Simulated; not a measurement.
# TlCl (model cell, started as layered BN type): phonons and vibrational spectra

How does TlCl (model cell, started as layered BN type) vibrate, and is this structure a minimum?

Program: an electronic-structure code. Level of theory: DFT PBEsol, scalar-relativistic, plane waves, PAW; PAW set soft_1. Results are calculated unless marked as measured.

The structure was built from a prototype and need not be the compound's stable phase.

## (1) Starting point

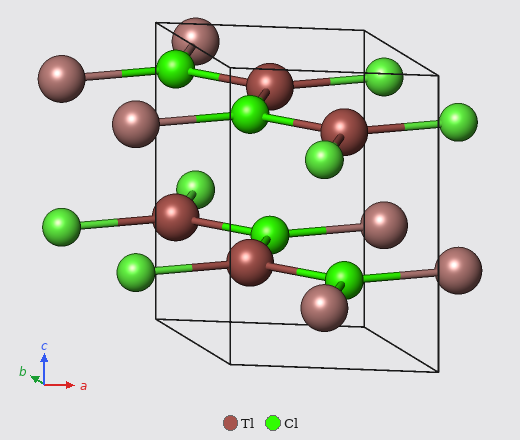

Start, viewed slightly off an axis; thallium brown, chlorine green. 1×2×1 cells are drawn. Some periodic images of atoms are drawn too.

## (2) Bringing the structure to rest

Harmonic phonons are second derivatives at a point where the forces vanish, and they are wanted at zero stress, so atoms and cell are relaxed first.

input.yaml reads:

```yaml
crystal:
  lattice:
    - [5.27444, 0.0, 0.0]
    - [-2.63722, 4.5678, 0.0]
    - [0.0, 0.0, 7.613]
  atoms:
    - { symbol: Tl, position: [0.333333, 0.666667, 0.25] }
    - { symbol: Tl, position: [0.666667, 0.333333, 0.75] }
    - { symbol: Cl, position: [0.666667, 0.333333, 0.25] }
    - { symbol: Cl, position: [0.333333, 0.666667, 0.75] }
kpoints:
  mp_grid: { grid: [6, 6, 4] }
hamiltonian:
  xc: pbesol
  pseudopotentials: { kind: paw, paw: { folder: soft_1 }, xc_functional: pbe }
scf:
  occupations: { method: gaussian, width: 0.02 }
output:
  forces: true
  stress: true
  eigenvalues: true
relax:
  adjacent_minimum: "off"
  f_tol: 0.005
  max_steps: 80
  cell: { stress_tol: 0.05 }
```

Started as:

```console
dft run input.yaml --threads 4 --pin off --max-ram 10240MiB --backend cpu --events-out ev --progress --plain --runs-dir out
```

Numbers of over 12 decimals in the logs are rounded to 6 here.

Log:

```text
Warning: the atoms were moved onto the symmetric positions of the space group found under crystal.symmetry.tolerance 1.0e-5 (fractional; no operation is sought that the atoms, as they stand in a round, miss by more than twice it, and no atom is moved by as much as it), and the run uses the moved positions. Before a round's move an operation carried an atom to 5.27e-6 Å from where it should land, the largest such dist [...]
Engine: dft, aarch64-unknown-linux-gnu
Pseudopotentials: kind: paw
Pseudopotential: Tl, paw, valence charge 13, recommended cutoff 420 eV (normal), soft_1/Tl.paw
Pseudopotential: Cl, paw, valence charge 7, recommended cutoff 420 eV (normal), soft_1/Cl.paw
Functional definition: PBEsol
  exchange = pbesol_x
  correlation = pbesol_c
Crystal: 4 atoms, lattice volume = 183.417 Å³
Basis set: ecut = 420 eV, 3607 PW (Γ), exchange–correlation on 72×72×108 points (8 copies of the dense FFT grid, shifted against one another)
Bands: 24, of which v1, the nominal top of the filled ones, is band 20 counted from 1 (19 counted from 0)
Symmetry: 24 space group operations
Space group: P63/mmc (ITA 194), of the structure as read, at distance tolerance 5.7e-5 Å
k-points: 21 of 144
Non-local potential: Tl, projectors of the file, l = 0: 2, l = 1: 2, l = 2: 2, l = 3: 1
Non-local potential: Cl, projectors of the file, l = 0: 2, l = 1: 2, l = 2: 1
PAW form: soft (Blöchl's): semilocal exchange-correlation on the pseudo side does not see the compensation charge
PAW frozen core: Tl, regenerated for the run's functional, and the local potential with it (the file was generated under x = pbe(κ = 0.804, μ = 0.219515), c = pbe(β = 0.066725))
PAW frozen core: Cl, regenerated for the run's functional, and the local potential with it (the file was generated under x = pbe(κ = 0.804, μ = 0.219515), c = pbe(β = 0.066725))
PAW one-centre angular grid: Tl, 590 points (default); XC on 64 Gauss nodes
PAW one-centre angular grid: Cl, 110 points (default); XC on 64 Gauss nodes
Initial density: superposition of atomic densities (chi_scale 0.1, normalization cell, long waves kept (reshape's long-wave potential 0.00 eV rms))
Initial wavefunctions: pseudopotential atomic-orbital guess
Functional: x = pbesol(κ = 0.804, μ = 0.123457), c = pbesol(β = 0.046)
SCF iter   1: F=—  HF=-24721.314885 eV  |F-HF|=—  |Δ(HF+E_count)|=         —  Δρ=3.26e-2  dr2=3.47e0  ethr=3.10e-3  ⟨swp⟩=6.6  Hψ=2494  notcnv=0
preconditioner: auto → Resta (q_TF=auto, 2.117 Å⁻¹)  ε∞=3.2  [insulator: Δε(μ)=2.566 eV  Ē_g=11.703 eV  σ=0.020 eV  W_gap=1.00  n_scr=22 (ndim 8)  ℏωp=17.3 eV  f_vac=0.174  D(μ)=0.00/eV (n_scr^D=0)  ε∞_Penn≈3.2]
SCF iter   2: F=—  HF=-24720.203145 eV  |F-HF|=—  |Δ(HF+E_count)|=    1.11e0  Δρ=8.07e-3  dr2=2.52e-1  ethr=3.10e-3  ⟨swp⟩=3.0  Hψ=1254  notcnv=0
SCF iter   3: F=—  HF=-24720.131247 eV  |F-HF|=—  |Δ(HF+E_count)|=   7.19e-2  Δρ=3.87e-3  dr2=5.48e-2  ethr=6.31e-4  ⟨swp⟩=4.0  Hψ=1128  notcnv=0
SCF iter   4: F=—  HF=-24720.129506 eV  |F-HF|=—  |Δ(HF+E_count)|=   1.74e-3  Δρ=8.42e-4  dr2=4.48e-3  ethr=1.37e-4  ⟨swp⟩=3.1  Hψ=972  notcnv=0
SCF iter   5: F=—  HF=-24720.133641 eV  |F-HF|=—  |Δ(HF+E_count)|=   4.14e-3  Δρ=3.62e-4  dr2=5.51e-4  ethr=1.12e-5  ⟨swp⟩=3.1  Hψ=1011  notcnv=0
SCF iter   6: F=—  HF=-24720.135724 eV  |F-HF|=—  |Δ(HF+E_count)|=   2.08e-3  Δρ=6.77e-5  dr2=1.40e-5  ethr=1.38e-6  ⟨swp⟩=2.3  Hψ=777  notcnv=0
SCF iter   7: F=—  HF=-24720.135925 eV  |F-HF|=—  |Δ(HF+E_count)|=   2.01e-4  Δρ=1.52e-5  dr2=7.50e-7  ethr=3.49e-8  ⟨swp⟩=2.7  Hψ=990  notcnv=0
SCF iter   8: F=-24720.135930 eV  HF=-24720.135930 eV  |F-HF|=8.47e-8  |Δ(HF+E_count)|=   4.95e-6  Δρ=3.12e-6  dr2=2.64e-8  ethr=2.50e-10  ⟨swp⟩=8.6  Hψ=2654  notcnv=0
SCF 1 converged in 8 iterations: F = -24720.135930 eV  dr2 = 2.64e-8
  greatest PAW one-centre occupation: 0.967 electrons in one spin orbital (limit 2), on the Tl atom at site 1 (counted from 0), in its partial waves of l = 2
relax step   1: F+E_penalty+E_count = -24720.13593012 eV  Δ(F+E_penalty+E_count) = +0.000e0 eV  max|allowed force component| = 2.961e-16 eV/Å  Δτ_max = 0.0000 Å  P = -1.006 GPa  Ω = 183.417 Å³  (8 SCF iters, dr2 threshold 1.00e-7 eV, accepted)
Crystal: 4 atoms, lattice volume = 173.355 Å³
Basis set: ecut = 420 eV, 3367 PW (Γ), exchange–correlation on 72×72×108 points (8 copies of the dense FFT grid, shifted against one another)
Initial density: handed on by an earlier stage of this run
Initial wavefunctions: those handed on with the density
iter 1 solved again at ethr=3.74e-5 eV; its pass at ethr=3.10e-3 eV (dr2=1.50e-2 eV) is discarded
SCF iter   1: F=—  HF=-24720.237410 eV  |F-HF|=—  |Δ(HF+E_count)|=         —  Δρ=1.95e-3  dr2=1.60e-2  ethr=3.74e-5  ⟨swp⟩=2.1  Hψ=3344  notcnv=0
preconditioner: auto → Resta (q_TF=auto, 2.137 Å⁻¹)  ε∞=3.5  [insulator: Δε(μ)=3.229 eV  Ē_g=11.309 eV  σ=0.020 eV  W_gap=1.00  n_scr=22 (ndim 8)  ℏωp=17.8 eV  f_vac=0.224  D(μ)=0.00/eV (n_scr^D=0)  ε∞_Penn≈3.5]
SCF iter   2: F=—  HF=-24720.232714 eV  |F-HF|=—  |Δ(HF+E_count)|=   4.70e-3  Δρ=8.14e-4  dr2=1.97e-3  ethr=3.74e-5  ⟨swp⟩=2.9  Hψ=782  notcnv=0
SCF iter   3: F=—  HF=-24720.232071 eV  |F-HF|=—  |Δ(HF+E_count)|=   6.42e-4  Δρ=3.24e-4  dr2=4.04e-4  ethr=4.93e-6  ⟨swp⟩=2.2  Hψ=629  notcnv=0
SCF iter   4: F=—  HF=-24720.232029 eV  |F-HF|=—  |Δ(HF+E_count)|=   4.26e-5  Δρ=1.21e-4  dr2=2.97e-5  ethr=1.01e-6  ⟨swp⟩=2.0  Hψ=888  notcnv=0
SCF iter   5: F=—  HF=-24720.232158 eV  |F-HF|=—  |Δ(HF+E_count)|=   1.29e-4  Δρ=3.92e-5  dr2=6.47e-6  ethr=7.42e-8  ⟨swp⟩=2.0  Hψ=789  notcnv=0
SCF iter   6: F=—  HF=-24720.232171 eV  |F-HF|=—  |Δ(HF+E_count)|=   1.35e-5  Δρ=2.01e-5  dr2=6.37e-7  ethr=1.62e-8  ⟨swp⟩=2.0  Hψ=875  notcnv=0
SCF iter   7: F=-24720.232172 eV  HF=-24720.232172 eV  |F-HF|=4.93e-8  |Δ(HF+E_count)|=   5.87e-7  Δρ=2.43e-6  dr2=1.39e-8  ethr=1.00e-9  ⟨swp⟩=6.7  Hψ=2330  notcnv=0
SCF 2 converged in 7 iterations: F = -24720.232172 eV  dr2 = 1.39e-8
relax step   2: F+E_penalty+E_count = -24720.23217190 eV  Δ(F+E_penalty+E_count) = -9.624e-2 eV  max|allowed force component| = 7.772e-16 eV/Å  Δτ_max = 0.0000 Å  P = -0.704 GPa  Ω = 173.355 Å³  energy of the carried Pulay correction = +3.028e-4 eV  (7 SCF iters, dr2 threshold 4.00e-7 eV, accepted)
Crystal: 4 atoms, lattice volume = 165.124 Å³
Basis set: ecut = 420 eV, 3221 PW (Γ), exchange–correlation on 72×72×108 points (8 copies of the dense FFT grid, shifted against one another)
iter 1 solved again at ethr=3.39e-5 eV; its pass at ethr=3.10e-3 eV (dr2=1.36e-2 eV) is discarded
SCF iter   1: F=—  HF=-24720.346086 eV  |F-HF|=—  |Δ(HF+E_count)|=         —  Δρ=1.95e-3  dr2=1.34e-2  ethr=3.39e-5  ⟨swp⟩=1.9  Hψ=3343  notcnv=0
preconditioner: auto → Resta (q_TF=auto, 2.154 Å⁻¹)  ε∞=3.6  [insulator: Δε(μ)=3.203 eV  Ē_g=11.415 eV  σ=0.020 eV  W_gap=1.00  n_scr=22 (ndim 8)  ℏωp=18.3 eV  f_vac=0.214  D(μ)=0.00/eV (n_scr^D=0)  ε∞_Penn≈3.6]
SCF iter   2: F=—  HF=-24720.342144 eV  |F-HF|=—  |Δ(HF+E_count)|=   3.94e-3  Δρ=8.51e-4  dr2=1.96e-3  ethr=3.35e-5  ⟨swp⟩=2.9  Hψ=752  notcnv=0
SCF iter   3: F=—  HF=-24720.341544 eV  |F-HF|=—  |Δ(HF+E_count)|=   6.01e-4  Δρ=3.18e-4  dr2=2.99e-4  ethr=4.90e-6  ⟨swp⟩=2.7  Hψ=853  notcnv=0
SCF iter   4: F=—  HF=-24720.341635 eV  |F-HF|=—  |Δ(HF+E_count)|=   9.14e-5  Δρ=5.46e-5  dr2=1.25e-5  ethr=7.48e-7  ⟨swp⟩=2.5  Hψ=854  notcnv=0
SCF iter   5: F=—  HF=-24720.341655 eV  |F-HF|=—  |Δ(HF+E_count)|=   2.03e-5  Δρ=1.50e-5  dr2=7.44e-7  ethr=3.13e-8  ⟨swp⟩=2.3  Hψ=765  notcnv=0
SCF iter   6: F=-24720.341658 eV  HF=-24720.341657 eV  |F-HF|=2.13e-7  |Δ(HF+E_count)|=   2.09e-6  Δρ=6.66e-6  dr2=9.29e-8  ethr=1.00e-9  ⟨swp⟩=7.0  Hψ=2459  notcnv=0
SCF 3 converged in 6 iterations: F = -24720.341658 eV  dr2 = 9.29e-8
relax step   3: F+E_penalty+E_count = -24720.34165759 eV  Δ(F+E_penalty+E_count) = -1.095e-1 eV  max|allowed force component| = 5.227e-16 eV/Å  Δτ_max = 0.0000 Å  P = -0.518 GPa  Ω = 165.124 Å³  energy of the carried Pulay correction = +5.642e-4 eV  (6 SCF iters, dr2 threshold 4.00e-7 eV, accepted)
[...]
relax step   4: F+E_penalty+E_count = -24720.43336022 eV  Δ(F+E_penalty+E_count) = -9.170e-2 eV  max|allowed force component| = 1.249e-16 eV/Å  Δτ_max = 0.0000 Å  P = -0.149 GPa  Ω = 157.805 Å³  energy of the carried Pulay correction = +8.075e-4 eV  (6 SCF iters, dr2 threshold 4.00e-7 eV, accepted)
[...]
relax step   5: F+E_penalty+E_count = -24720.45837976 eV  Δ(F+E_penalty+E_count) = -2.502e-2 eV  max|allowed force component| = 1.527e-16 eV/Å  Δτ_max = 0.0000 Å  P = +0.115 GPa  Ω = 155.128 Å³  energy of the carried Pulay correction = +8.997e-4 eV  (5 SCF iters, dr2 threshold 4.00e-7 eV, accepted)
[...]
relax step   6: F+E_penalty+E_count = -24720.45909991 eV  Δ(F+E_penalty+E_count) = -7.202e-4 eV  max|allowed force component| = 1.434e-16 eV/Å  Δτ_max = 0.0000 Å  P = +0.015 GPa  Ω = 156.079 Å³  energy of the carried Pulay correction = +8.673e-4 eV  (5 SCF iters, dr2 threshold 7.84e-8 eV, accepted)
Basis set: ecut = 420 eV, 3039 PW (Γ), exchange–correlation on 72×72×90 points (8 copies of the dense FFT grid, shifted against one another)
Initial wavefunctions: pseudopotential atomic-orbital guess (no wavefunctions were taken with the density)
iter 1 solved again at ethr=2.05e-7 eV; its pass at ethr=3.10e-3 eV (dr2=8.19e-5 eV) is discarded
SCF iter   1: F=—  HF=-24720.458787 eV  |F-HF|=—  |Δ(HF+E_count)|=         —  Δρ=5.02e-5  dr2=4.58e-7  ethr=2.05e-7  ⟨swp⟩=4.0  Hψ=4035  notcnv=0
preconditioner: auto → Resta (q_TF=auto, 2.174 Å⁻¹)  ε∞=3.6  [insulator: Δε(μ)=3.153 eV  Ē_g=11.564 eV  σ=0.020 eV  W_gap=1.00  n_scr=22 (ndim 8)  ℏωp=18.8 eV  f_vac=0.216  D(μ)=0.00/eV (n_scr^D=0)  ε∞_Penn≈3.6]
SCF iter   2: F=—  HF=-24720.458803 eV  |F-HF|=—  |Δ(HF+E_count)|=   1.66e-5  Δρ=2.59e-5  dr2=1.24e-7  ethr=1.14e-9  ⟨swp⟩=2.2  Hψ=871  notcnv=0
SCF iter   3: F=—  HF=-24720.458809 eV  |F-HF|=—  |Δ(HF+E_count)|=   5.58e-6  Δρ=2.01e-6  dr2=5.25e-9  ethr=3.10e-10  ⟨swp⟩=2.0  Hψ=924  notcnv=0
SCF iter   4: F=—  HF=-24720.458809 eV  |F-HF|=—  |Δ(HF+E_count)|=   1.21e-8  Δρ=5.87e-7  dr2=1.17e-9  ethr=1.31e-11  ⟨swp⟩=2.0  Hψ=878  notcnv=0
SCF iter   5: F=—  HF=-24720.458809 eV  |F-HF|=—  |Δ(HF+E_count)|=   5.11e-9  Δρ=3.62e-7  dr2=1.65e-10  ethr=2.92e-12  ⟨swp⟩=2.0  Hψ=878  notcnv=0
SCF iter   6: F=-24720.458809 eV  HF=-24720.458809 eV  |F-HF|=4.00e-11  |Δ(HF+E_count)|=  2.55e-11  Δρ=1.34e-7  dr2=1.88e-11  ethr=1.00e-12  ⟨swp⟩=5.0  Hψ=1955  notcnv=0
SCF 7 converged in 6 iterations: F = -24720.458809 eV  dr2 = 1.88e-11
relax step   7: F+E_penalty+E_count = -24720.45880910 eV  Δ(F+E_penalty+E_count) = +2.908e-4 eV  max|allowed force component| = 9.252e-17 eV/Å  Δτ_max = 0.0000 Å  P = +0.013 GPa  Ω = 156.079 Å³  stress off target by 2.19e-2 GPa  SCF on the basis re-selected at this cell (its energy is not comparable with the rows above)  (6 SCF iters)
basis re-selected at this cell: Δ(F+E_penalty+E_count) = +2.908e-4 eV, ΔP = -0.002 GPa vs the last step (what re-selecting the basis moved, of the pressure what is left beyond the Pulay correction that the steps carried, after the strain that the cell walked since its last selection, with what the two solves' SCF thresholds leave and, on support functions, any second-order correction that the steps lacked; it is no measure of the basis error at this ecutwfc). The dense FFT grid was sized anew with the basis: this SCF ran on 36×36×45 points, the steps before it on 36×36×54, so part of this shift can come from that change (see relax.cell in the input reference). [rest of the remark cut]
SCF converged after 6 iterations
Free energy (F): -24720.458809 eV
Harris-Foulkes:  -24720.458809 eV  (|F-HF|=4.00e-11)
Internal energy: -24720.458809 eV  (E = F + TS)
E sigma→0 (E₀):  -24720.458809 eV
Fermi energy:    3.904987 eV
--- Per-component energies (eV) ---
  E_band       = -192.181849
  E_kinetic    = 834.310423
  E_local      = -3021.927056  (includes V_loc(G=0)·N_el)
  E_nonlocal   = 699.450245
  E_hartree    = 1128.924715
  E_xc         = -582.752662
  E_vxc        = -479.246009  (∫ρ·V_xc dr)
  E_paw        = -21355.138799  (= ΣΔE_a)
  E_vpaw       = -482.619214  (= ΣTr[D̂ρ^β])
  E_aug_tail   = 0.000135  (compensation charges beyond the density's cutoff)
  E_ewald      = -2423.559340
  E_core_change = 0.233530  (= ΣΔE_core)
  E_smearing   = -0.000000  (= −TS)
  E_closure    = -0.000000  (closes the sum)
  Σ components = -24720.458809   (vs F -24720.458809, Δ=0.00e0)
--- Forces (eV/Å), atoms counted from 1 ---
  atom   1  Tl     0.00000000     0.00000000    -0.00000000
  atom   2  Tl    -0.00000000    -0.00000000     0.00000000
  atom   3  Cl     0.00000000    -0.00000000     0.00000000
  atom   4  Cl     0.00000000     0.00000000    -0.00000000
  max |Σ_I F_I| component: 9.25e-17 eV/Å
--- Stress (GPa, compression-positive) ---
        0.021863       0.000000       0.000000
        0.000000       0.021863       0.000000
        0.000000       0.000000      -0.005523
  P = ⅓ Tr σ = 0.0127 GPa (0.127 kbar)
--- Band table (eV; the first three rows and the last of 21) ---
  k-point 0: bands = [... 16 lower, 0.1006, 0.4750, 0.5518, 0.5518, 6.8545, 6.8545, 7.2629, 7.2629]
  k-point 1: bands = [... 16 lower, 0.4797, 0.4982, 0.4982, 1.0735, 6.7740, 6.7740, 7.0650, 7.0653]
  k-point 2: bands = [... 16 lower, 0.3489, 0.3489, 1.4982, 1.4982, 6.5006, 6.5006, 6.7929, 6.7929]
  k-point 20: bands = [... 16 lower, 0.7454, 0.7454, 2.3284, 2.3284, 5.5297, 5.5297, 7.0733, 7.0733]
--- Relaxed structure (6 steps of the walk, 6 accepted, 1 SCFs on fresh bases) ---
  F+E_penalty+E_count = -24720.45880910 eV   max|allowed force component| = 9.252e-17 eV/Å   (the final SCF, on the basis selected at the relaxed cell)
  cell:  # Å, volume = 156.0792 Å³
    - [5.345279, 0, 0.0]
    - [-2.672639, 4.629147, 0.0]
    - [0.0, 0.0, 6.307738]
  atoms:
    - { symbol: Tl, position: [0.333333, 0.666667, 0.250000] }
    - { symbol: Tl, position: [0.666667, 0.333333, 0.750000] }
    - { symbol: Cl, position: [0.666667, 0.333333, 0.250000] }
    - { symbol: Cl, position: [0.333333, 0.666667, 0.750000] }
```

Elapsed: 7.2 s, on 4 threads of Arm Neoverse V2, shared host; peak memory 0.57 GiB; 27 s of CPU time.

Step by step:

```
step  energy less that of the first step (eV)  largest force component (eV/Å)  pressure (GPa)  volume (Å³)
   1                                   0.0000                          0.0000           -1.01       183.42
   2                                  -0.0962                          0.0000           -0.70       173.36
   3                                  -0.2057                          0.0000           -0.52       165.12
   4                                  -0.2974                          0.0000           -0.15       157.80
   5                                  -0.3224                          0.0000            0.12       155.13
   6                                  -0.3232                          0.0000            0.01       156.08
  7*                                  -0.3229                          0.0000            0.01       156.08
```

Relaxation steps marked * repeat the geometry before them on a plane-wave basis chosen anew for their cell, so energy and pressure can jump there.

Forces are held to the 24 operations that the run works with; a distortion that breaks them can't arise in this run.

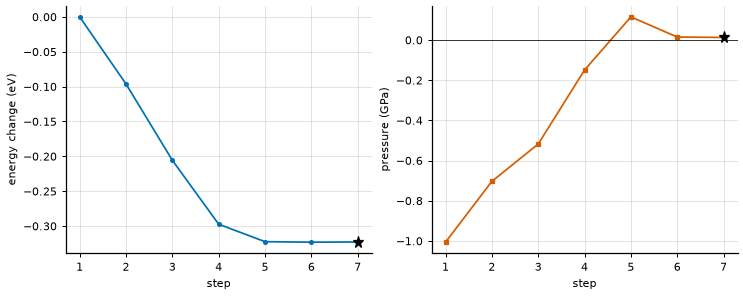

Energy and pressure along the relaxation. Stars mark steps on a basis chosen anew.

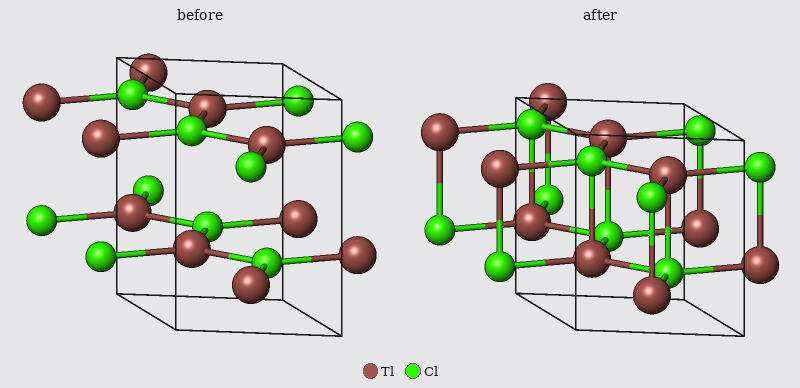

Before and after, at one scale.

```
     cell as run  before  after   change
           a (Å)   5.274  5.345   +1.3 %
           b (Å)   5.274  5.345   +1.3 %
           c (Å)   7.613  6.308  -17.1 %
volume (Å³/atom)   45.85  39.02  -14.9 %
```

The relaxed structure:

```xyz
4
Lattice="5.3453 0.0000 0.0000 -2.6726 4.6291 0.0000 0.0000 0.0000 6.3077" Properties=species:S:1:pos:R:3 pbc="T T T"
Tl    0.0000    3.0861    1.5769
Tl    2.6726    1.5430    4.7308
Cl    2.6726    1.5430    1.5769
Cl    0.0000    3.0861    4.7308
```

This step gave:

* pressure: 0.01273 GPa
* gap on the k-mesh: 3.153 eV
* volume per atom: 39.02 Å³
* direct gap on mesh: 3.201 eV

In this step the volume went from 45.85 to 39.02 Å³/atom.

## (3) Relaxation

The relaxation is repeated from its end on the same settings, as a check that it has come to rest.

input.yaml, the sections that differ from step 2:

```yaml
crystal:
  lattice:
    - [5.3452785909, 0.0, 0.0]
    - [-2.6726392955, 4.62914705, 0.0]
    - [0.0, 0.0, 6.3077375074]
  atoms:
    - { symbol: Tl, position: [0.3333333333, 0.6666666667, 0.25] }
    - { symbol: Tl, position: [0.6666666667, 0.3333333333, 0.75] }
    - { symbol: Cl, position: [0.6666666667, 0.3333333333, 0.25] }
    - { symbol: Cl, position: [0.3333333333, 0.6666666667, 0.75] }
output:
  forces: true
  stress: true
  eigenvalues: true
  write_density: true
  write_potential: true
  elf: true
  volumetric_format: npy
# kpoints, hamiltonian, scf, relax: as in step 2
```

Log:

```text
[...]
Crystal: 4 atoms, lattice volume = 156.079 Å³
Basis set: ecut = 420 eV, 3039 PW (Γ), exchange–correlation on 72×72×90 points (8 copies of the dense FFT grid, shifted against one another)
Bands: 24, of which v1, the nominal top of the filled ones, is band 20 counted from 1 (19 counted from 0)
Symmetry: 24 space group operations
[...]
k-points: 21 of 144
[...]
--- Relaxed structure (1 steps of the walk, 1 accepted, 1 SCFs on fresh bases) ---
[...]
cell:  # Å, volume = 156.0792 Å³
    - [5.345279, 2.886747188419844e-11, 0.0]
    - [-2.672639, 4.629147, 0.0]
    - [0.0, 0.0, 6.3077375074]
  atoms:
    - { symbol: Tl, position: [0.333333, 0.666667, 0.250000] }
    - { symbol: Tl, position: [0.666667, 0.333333, 0.75] }
    - { symbol: Cl, position: [0.666667, 0.333333, 0.250000] }
    - { symbol: Cl, position: [0.333333, 0.666667, 0.75] }
[key lines of the parts left out:]
SCF converged after 4 iterations
Free energy (F): -24720.458809 eV
Fermi energy:    3.904986 eV
P = ⅓ Tr σ = 0.0127 GPa (0.127 kbar)
```

Elapsed: 2.5 s, on 4 threads; peak memory 0.54 GiB; 8.9 s of CPU time.

Little changed from the start: no atom moved by 0.005 Å and no cell edge by 0.1 %.

In this step the volume went from 39.02 to 39.02 Å³/atom.

## (4) Relaxing to small forces for the phonons, k-mesh 6×6×4

Phonons need a cell at rest on their own settings, so the relaxation is repeated with tight tolerances on forces and stress, using the mesh and the filling of the phonon run that follows.

input.yaml, the sections that differ from step 3:

```yaml
scf:
  occupations: { method: fixed }
output:
  forces: true
  stress: true
  eigenvalues: true
relax:
  adjacent_minimum: "off"
  f_tol: 0.001
  max_steps: 60
  cell: { stress_tol: 0.01 }
# crystal, kpoints, hamiltonian: as in step 3
```

Log:

```text
[...]
Crystal: 4 atoms, lattice volume = 156.079 Å³
Basis set: ecut = 420 eV, 3039 PW (Γ), exchange–correlation on 72×72×90 points (8 copies of the dense FFT grid, shifted against one another)
Bands: 24, of which v1, the nominal top of the filled ones, is band 20 counted from 1 (19 counted from 0)
Symmetry: 24 space group operations
[...]
k-points: 21 of 144
[...]
--- Relaxed structure (3 steps of the walk, 3 accepted, 1 SCFs on fresh bases) ---
[...]
cell:  # Å, volume = 156.2086 Å³
    - [5.348387, 2.8884259132085264e-11, 0.0]
    - [-2.674193, 4.631839, 0.0]
    - [0.0, 0.0, 6.305634]
  atoms:
    - { symbol: Tl, position: [0.333333, 0.666667, 0.25] }
    - { symbol: Tl, position: [0.666667, 0.333333, 0.750000] }
    - { symbol: Cl, position: [0.666667, 0.333333, 0.25] }
    - { symbol: Cl, position: [0.333333, 0.666667, 0.750000] }
[key lines of the parts left out:]
SCF converged after 8 iterations
Free energy (F): -24720.458820 eV
Fermi energy:    2.320446 eV
P = ⅓ Tr σ = 0.0000 GPa (0.000 kbar)
```

Wall time 4 s (4 threads); peak memory 0.52 GiB; 15 s of CPU time.

Little changed from the start: no atom moved by 0.005 Å and no cell edge by 0.1 %.

This step gave:

- pressure: 3.99e-7 GPa
- gap on the k-mesh: 3.154 eV
- volume per atom: 39.05 Å³
- direct gap on mesh: 3.202 eV

The forces vanish by symmetry and the pressure is 0.000 GPa, within the tolerances set. The cell now holds 39.05 Å³/atom.

(Continued in part 2 of 3.)

[Logs are printed without paths, hosts, clocks, repeated set-up lines and the standing remarks that a program may print on its own settings, such as how far it seeks lower states.]

[Hosts, paths, dates, database ids (printed as entryN), source tags and the programs' standing remarks are cut or masked in the printed files.]
